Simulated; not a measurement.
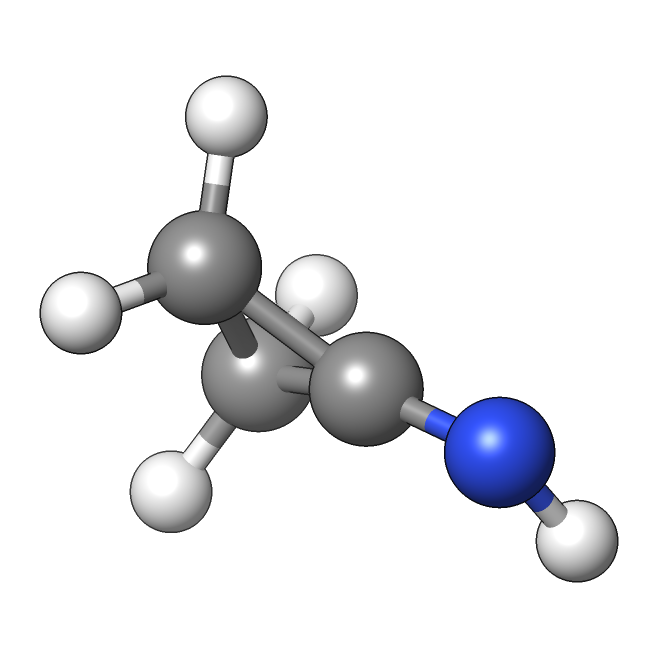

Simulated data, not a measurement (program: the program).

A ball-and-stick model of a molecule. Colours: nitrogen blue, carbon grey, hydrogen white.

> What is the molecular formula?

C3H5N, 9 atoms: 3 carbon, 5 hydrogen and 1 nitrogen.

> How many bonds of each kind are drawn?

4 C–H, 3 C–C, 1 C–N, 1 N–H. Sticks follow a distance rule.

> How many atoms are distinct by symmetry?

7: 1 N, 1 C, 1 C, 1 C, 1 H, 2 H, 2 H.

> What is the point group of this geometry?

Cs.

Time and hardware: the run behind this (9 atoms in its input) took 5.5 s on 2 threads of Intel Xeon 6975P-C. The host was shared, so the time is rough. The program was a development build.
